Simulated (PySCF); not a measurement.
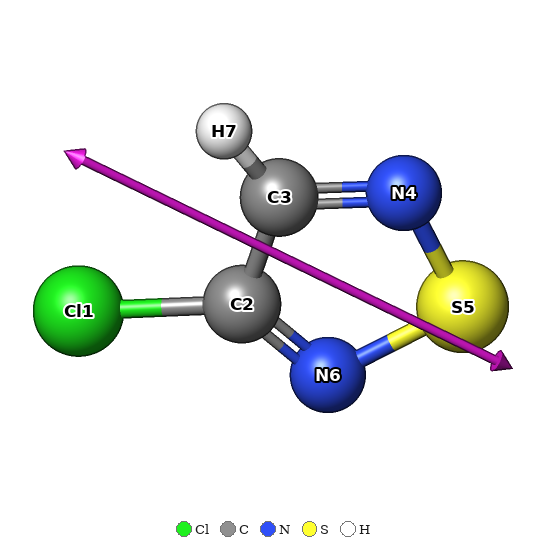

The double arrow shows the direction of the transition dipole to excited singlet state 3 (its length means nothing). Geometry: a frame of a GFN2-xTB molecular-dynamics simulation, not a minimum. Properties computed with TDDFT PBE0/def2-SVPD, vertical, gas phase, core orbitals frozen in the response (PySCF 2.14.0).

Give its energy, strength and character.

5.83 eV (213 nm), oscillator strength 0.019, mainly HOMO → LUMO+1 (weight 0.91); transition dipole 0.94 D.

The TDDFT PBE0/def2-SVPD run behind this (7 atoms in its input) took 9.7 s of wall time on one thread of Arm Neoverse V1, with a peak memory of 0.6 GiB. The host was shared with other jobs.
